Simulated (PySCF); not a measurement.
**Frequency calculation of SiH$_{2}$O$_{2}$F$_{4}$**

- system: SiH$_{2}$O$_{2}$F$_{4}$, SMILES F[Si](F)(F)F.OO
- method: PBE0-D3(BJ)/def2-SVPD harmonic vibrations by differences of gradients, gas phase (PySCF 2.14.0)

The geometry comes from this level: PBE0-D3(BJ)/def2-SVPD.

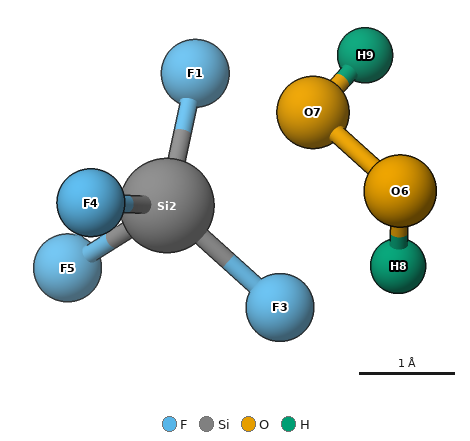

The structure as given in the input (ball-and-stick view, seen at a tilt; atoms are numbered from 1 in the order of the input).

## Input
```
{"job": {"kind": "irdft", "xc": "PBE0", "basis": "def2-SVPD", "disp": "d3bj", "grid": 2}, "charge": 0, "multiplicity": 1, "parts": [{"atoms": "0-4", "charge": 0, "multiplicity": 1}, {"atoms": "5-8", "charge": 0, "multiplicity": 1}]}
F     -0.719151    -1.302472     0.645113
Si    -0.697130    -0.026376    -0.334002
F     -0.232887    -0.321663    -1.855469
F     -1.877540     1.038166    -0.196363
F      0.577500     0.780618     0.226566
O     -2.686108    -1.265913    -2.481431
O     -2.429891    -1.279575    -1.096711
H     -1.824624    -0.991874    -2.838909
H     -2.290443    -2.216279    -0.893424
```

The first line tells a small driver script what to run in PySCF; the rest is the geometry in Å.

Hardware: 1 CPU thread, shared host.

Run as:
```bash
OMP_NUM_THREADS=1 python <driver script> task.json out
```

## What the program printed
```
coarse grid: 9384 points
cycle   1  E = -839.2747337337  dE =  6.751e-01  |g| = 9.363e-01  |ddm| = 4.323e+00
cycle   2  E = -839.1673841758  dE =  1.073e-01  |g| = 1.269e+00  |ddm| = 2.682e+00
cycle   3  E = -839.4239553604  dE = -2.566e-01  |g| = 9.542e-02  |ddm| = 1.248e+00
cycle   4  E = -839.4250625587  dE = -1.107e-03  |g| = 4.975e-02  |ddm| = 1.412e-01
cycle   5  E = -839.4254852304  dE = -4.227e-04  |g| = 1.068e-02  |ddm| = 3.991e-02
cycle   6  E = -839.4255022566  dE = -1.703e-05  |g| = 4.389e-03  |ddm| = 1.090e-02
cycle   7  E = -839.4255057569  dE = -3.500e-06  |g| = 3.831e-04  |ddm| = 3.675e-03
final grid: 91504 points
cycle   8  E = -839.5381179462  dE = -2.609e-05  |g| = 3.440e-03  |ddm| = 5.778e-02
cycle   9  E = -839.5381169368  dE =  1.009e-06  |g| = 4.148e-03  |ddm| = 8.271e-03
cycle  10  E = -839.5381201644  dE = -3.228e-06  |g| = 3.945e-04  |ddm| = 4.062e-03
cycle  11  E = -839.5381201819  dE = -1.757e-08  |g| = 2.485e-04  |ddm| = 4.687e-04
cycle  12  E = -839.5381201926  dE = -1.064e-08  |g| = 3.958e-05  |ddm| = 1.870e-04
cycle  13  E = -839.5381201928  dE = -2.233e-10  |g| = 1.817e-05  |ddm| = 4.666e-05
```

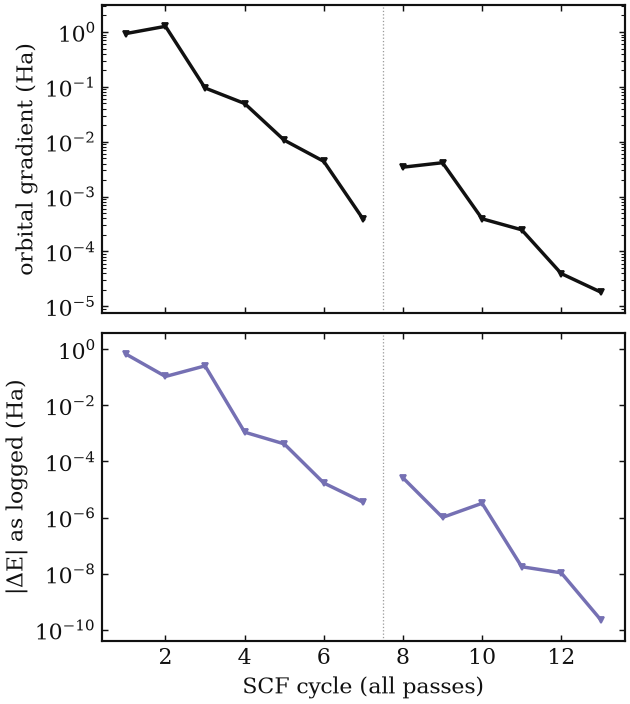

Convergence of the self-consistent field: orbital gradient and size of the energy change against the SCF cycle. The dotted line marks the change from a coarse to the final integration grid. The first 7 cycles use a coarse grid, the final grid takes over at cycle 8, and the field converges after 13 cycles in all.

```
converged SCF energy = -839.5381201928

mode    cm-1     km/mol
  1      56.3     15.86
  2     103.2     26.28
  3     141.3      0.80
  4     161.2      4.22
  5     232.1     32.34
  6     284.4      8.69
  7     330.4     45.79
  8     363.2     26.32
  9     377.7     28.41
 10     403.2    135.40
 11     410.6     21.50
 12     619.6    119.02
 13     729.4      2.12
 14     916.5    296.10
 15     961.5    203.96
 16    1009.4    226.59
 17    1026.5      1.69
 18    1376.7    100.39
 19    1483.2     39.58
 20    3745.4    104.90
 21    3801.4     84.24
```

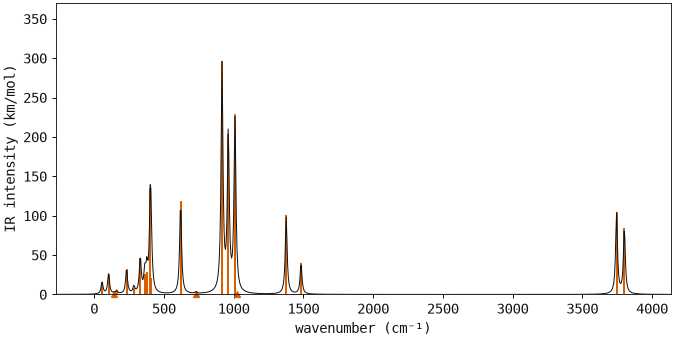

Harmonic infrared spectrum, unscaled: sticks (degenerate modes added up, dark ones marked on the axis) with a Lorentzian envelope of 16 cm⁻¹ full width, scaled to the tallest stick. 21 modes from 56 to 3801 cm⁻¹, none imaginary. The strongest line is at 916 cm⁻¹ (296 km/mol).

## Summary

| quantity | value |
| --- | --- |
| outcome | converged |
| total energy | −839.538120 hartree |
| wall time | 18 min |
| peak memory | 0.82 GiB |

Hardware used: one thread of Intel Xeon Platinum 8259CL. The machine was shared with other jobs.
